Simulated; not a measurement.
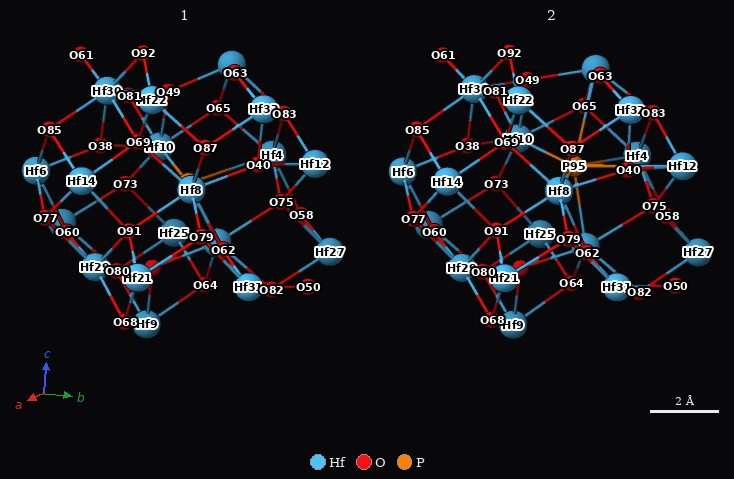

Two geometries of a defect cell of composition Hf32O62P, drawn at one scale. One is the start of a relaxation, the other its converged end. A ball-and-stick model of the atoms within 5.0 Å of the atom that moves most (axes of the cell of the calculation (origin shifted)), seen slightly off an axis.

Computed with DFT, PBEsol, PAW, plane waves. Settings: plane-wave cutoff 420 eV; k-point mesh 1 × 1 × 1; mesh shifted by (0.25, 0.25, 0.25); collinear spin; atoms relaxed in a fixed cell; force threshold 0.03 eV/Å; at most 80 steps.

Which one is relaxed?

Structure 2 is the relaxed one. The largest move is that of the P atom, 0.76 Å roughly along [−1 1 1]. Largest moves by element: P 0.76 Å, O 0.47 Å, Hf 0.36 Å. The cell stays as it was. Among the contacts that change: Hf–P 3.751 → 2.953 Å, Hf–P 3.524 → 2.843 Å, Hf–P 3.868 → 3.363 Å, Hf–Hf 3.406 → 3.895 Å. New bonds form, among them: Hf–P (3.75 → 2.95 Å). Bond angles that change, for instance: O–Hf–P 99.6° → 74.6°, Hf–P–Hf 144.1° → 124.7°, Hf–P–Hf 105.2° → 87.1°. Over 8 geometry steps the energy falls by 6.225 eV per cell of the calculation. The largest force component goes from 9.3 to 0.022 eV/Å.

Run time: the PBEsol relaxation behind this (95 atoms in its input) took 14 s on one NVIDIA GB200 GPU, with 8 threads of Arm Neoverse V2. Launch command: `dft run in.yaml --threads 8 --pin off --max-ram 118750MiB --runs-dir r --events-out ev --progress --plain --backend cuda --devices 0, --max-vram 170GiB`. The host was shared with other jobs. The program was a development build.
